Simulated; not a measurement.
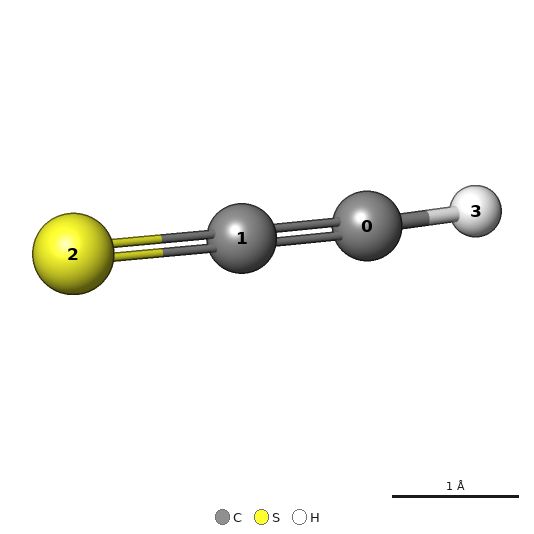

The picture shows the input geometry. Atoms are numbered from 0, in the order of the input.

Input file:

```yaml
crystal:
  periodic: [false, false, false]
  atoms:
    - {symbol: C, position_ang: [-0.332660, 0.586060, -0.336580]}
    - {symbol: C, position_ang: [0.202990, -0.370140, 0.193190]}
    - {symbol: S, position_ang: [0.912210, -1.646090, 0.911530]}
    - {symbol: H, position_ang: [-0.782530, 1.430180, -0.768140]}
basis:
  gaussian: {orbitals: def2-TZVP}
magnetization: {spin_polarized: true, initial_magnetization: 1}
hamiltonian: {xc: pbe0, dispersion: d4}
relax: {f_tol: 0.005, max_steps: 200}
```

Command:

```sh
dft run in.yaml --threads 2 --pin off --events-out ev --progress --plain --max-ram 4352MiB
```

What the program printed (its end):

```
mean field -12917.41207327 eV, -474.7061379562 hartree, gradient 9.8e-11 eV, S^2 0.772474; 3 other end points of the search recorded, 0 dependent functions left out
the calculation of the forces begins
reference -12917.41209551 eV, -474.7061387738 hartree; 15, 14 occupied and 90, 91 virtual orbitals, 675 factors
Total energy: -12917.46664620 eV, -474.7081434745 hartree
Atom 0 at    -0.327103     0.591589    -0.324767 Å, force     0.002494    -0.003420     0.003117 eV/Å
Atom 1 at     0.209184    -0.378940     0.207343 Å, force    -0.001450     0.002646    -0.001146 eV/Å
Atom 2 at     0.908593    -1.645268     0.901458 Å, force     0.000201    -0.000676    -0.000149 eV/Å
Atom 3 at    -0.790663     1.432629    -0.784033 Å, force    -0.001244     0.001449    -0.001822 eV/Å
Dipole moment:    -0.120240     0.218237    -0.119137 e Å
```

A run of the PBE0-D4/def2-TZVP relaxation behind this (4 atoms in its input) took 2.1 min of wall time on 2 threads of Intel Xeon Platinum 8259CL. The host was shared with other jobs. The program was a development build.
